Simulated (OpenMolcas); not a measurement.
**BH2Cl (SMILES [H]B([H])Cl) at M06-L/cc-pV(T+d)Z (PCM tetrahydrofuran)**

What is the energy difference between two shapes of BH2Cl at M06-L/cc-pV(T+d)Z (PCM tetrahydrofuran)? 

The calculation is run with OpenMolcas 26.06.

14 further runs of the same task are left out: 4 for a known fault of the program, 1 that didn't finish, 9 set aside as unsound or not needed.

## (1) The system as given

BH2Cl: 4 atoms, total charge 0, spin state singlet. SMILES: `[H]B([H])Cl`. Geometry: relaxed at GFN2-xTB.

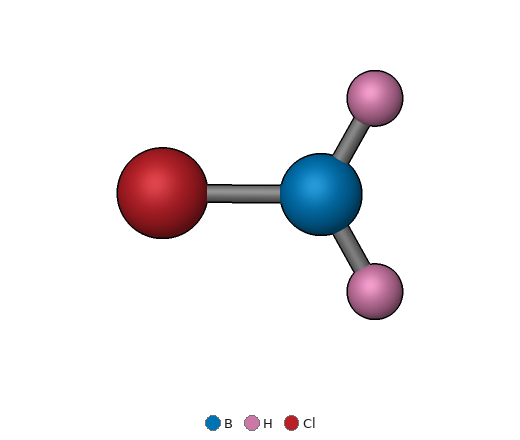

The structure, seen from a chosen angle (boron blue, hydrogen pink, chlorine red).

## (2) Energy and forces at M06-L/cc-pV(T+d)Z (PCM tetrahydrofuran)

job.input reads:

```
* BClH2 Kohn-Sham DFT
>>> EXPORT MOLCAS_PRINT=2

&GATEWAY
  BASLIB
  $CurrDir
  COORD
  4
  bohr
  B      0.13097692     0.21622246    -0.00077479
  H      2.34343047     0.13364143     0.02936634
  H     -0.96778544     2.13839519    -0.03581031
  Cl    -1.50664084    -2.48827798     0.00723765
  BASIS
  cc-pVTpdZ
  GROUP
  NoSym
  RF-INPUT
  PCM-Model
  Solvent=tetrahydrofuran
  End of RF-Input

&SEWARD

&SCF
  KSDFT
  M06L
  PRORBITALS
  1 2

&ALASKA
```

The basis set cc-pV(T+d)Z is read from a file made from the Basis Set Exchange's data (not shown).

On the command line:

```bash
$ export MOLCAS_MEM=1860
$ pymolcas job.input > job.log
```

Log:

```text
--- Start Module: gateway ---
[...]
--- Stop Module: gateway /rc=_RC_ALL_IS_WELL_ ---
[...]
      Basis functions           97
[...]
--- Start Module: scf ---
[...]
       Convergence after  11 Iterations
[...]
::    Total KS-DFT energy                            -486.2895285093
[...]
      Total spin, S                                     0.0000000000
[...]
      Total electronic charge=   24.000000
      Total            charge=   -0.000000
[...]
      Dipole Moment (debye):
      Origin of the operator (angstrom)=   -0.5497   -0.9079    0.0026
                   X=  1.8212E-01               Y=  3.1213E-01               Z= -5.2549E-04           Total=  3.6137E-01
      Quadrupole Moment (debye*angstrom):
[...]
--- Stop Module: scf /rc=_RC_ALL_IS_WELL_ ---
[...]
--- Start Module: alaska ---
[...]
 *              Molecular gradients               *
 **************************************************
  Irreducible representation: a
 ------------------------------------------------------------------------------------------
                              X                       Y                       Z
 ------------------------------------------------------------------------------------------
  B1               -1.49145418911658E-02   -2.44027850115263E-02    1.27093647185703E-04
  H2               -6.77156905122400E-03    4.33630754534065E-04    2.82965960005099E-06
  H3                3.69548628359473E-03   -6.50903559380245E-03   -2.19777591176536E-04
  CL4               1.76954062585972E-02    2.92670742758432E-02   -7.37961417426290E-05
 ------------------------------------------------------------------------------------------
--- Stop Module: alaska /rc=_RC_ALL_IS_WELL_ ---
[...]
```

Wall time 14 s (1 thread of Arm Neoverse V2, shared host); peak memory 0.54 GiB.

## (3) The distorted shape at the same level

job.input reads:

```
>>> EXPORT MOLCAS_PRINT=2
&GATEWAY
BASLIB=$CurrDir
COORD
4
bohr
B      0.08967506     0.25481823    -0.16281124
H      2.32559712     0.30808772    -0.01603622
H     -0.84332241     2.02729252    -0.08167774
Cl    -1.55210010    -2.45943320    -0.13336553
BASIS=cc-pVTpdZ
GROUP=NoSym
RF-INPUT
PCM-Model
Solvent=tetrahydrofuran
End of RF-Input
&SEWARD
&SCF
KSDFT=M06L
PRORBITALS=1 2
&ALASKA
```

The basis set cc-pV(T+d)Z is read from a file made from the Basis Set Exchange's data (not shown).

On the command line:

```bash
$ export MOLCAS_MEM=1860
$ pymolcas job.input > job.log
```

Log:

```text
--- Start Module: gateway ---
[...]
--- Stop Module: gateway /rc=_RC_ALL_IS_WELL_ ---
[...]
      Basis functions           97
[...]
--- Start Module: scf ---
[...]
       Convergence after  11 Iterations
[...]
::    Total KS-DFT energy                            -486.2803147055
[...]
      Total spin, S                                     0.0000000000
[...]
      Total electronic charge=   24.000000
      Total            charge=   -0.000000
[...]
      Dipole Moment (debye):
      Origin of the operator (angstrom)=   -0.5711   -0.8914   -0.0723
                   X=  1.1315E-01               Y=  4.1315E-01               Z= -9.9605E-02           Total=  4.3979E-01
      Quadrupole Moment (debye*angstrom):
[...]
--- Stop Module: scf /rc=_RC_ALL_IS_WELL_ ---
[...]
--- Start Module: alaska ---
[...]
 *              Molecular gradients               *
 **************************************************
  Irreducible representation: a
 ------------------------------------------------------------------------------------------
                              X                       Y                       Z
 ------------------------------------------------------------------------------------------
  B1               -5.53148214047336E-02    3.45045652029992E-02   -6.64575882995644E-03
  H2               -2.27429020029835E-03    7.48488404889347E-03    3.34170472221129E-03
  H3                4.29791254142220E-02   -6.81788376243038E-02    9.74088184627575E-04
  CL4               1.36957185305580E-02    2.54866511818950E-02    2.08901417111315E-03
 ------------------------------------------------------------------------------------------
--- Stop Module: alaska /rc=_RC_ALL_IS_WELL_ ---
[...]
```

Wall time 14 s (1 thread of Arm Neoverse V2, shared host); peak memory 0.54 GiB.

## (4) Results

Level: M06-L/cc-pV(T+d)Z (PCM tetrahydrofuran).

| quantity | value |
| --- | --- |
| first shape: total energy | -486.28953 Eh |
| first shape: dipole moment | 0.36 D |
| first shape: HOMO energy | -7.26 eV |
| first shape: LUMO energy | -1.97 eV |
| first shape: HOMO–LUMO gap | 5.29 eV |
| first shape: largest force on an atom | 1.759 eV/Å |
| distorted shape: total energy | -486.28031 Eh |
| distorted shape: dipole moment | 0.44 D |
| distorted shape: HOMO energy | -7.30 eV |
| distorted shape: LUMO energy | -1.96 eV |
| distorted shape: HOMO–LUMO gap | 5.34 eV |
| distorted shape: largest force on an atom | 4.145 eV/Å |
| energy change with the atoms displaced | 0.251 eV |

What this shows: With the atoms displaced the energy rises by 0.25 eV (24.2 kJ/mol). The first shape isn't relaxed at this level, so the change isn't measured from a minimum. The largest force (first shape) is 1.76 eV/Å: the shape isn't a stationary point for this species at this level. Mulliken charges (first shape) run from -0.15 on Cl4 to +0.11 on H3.
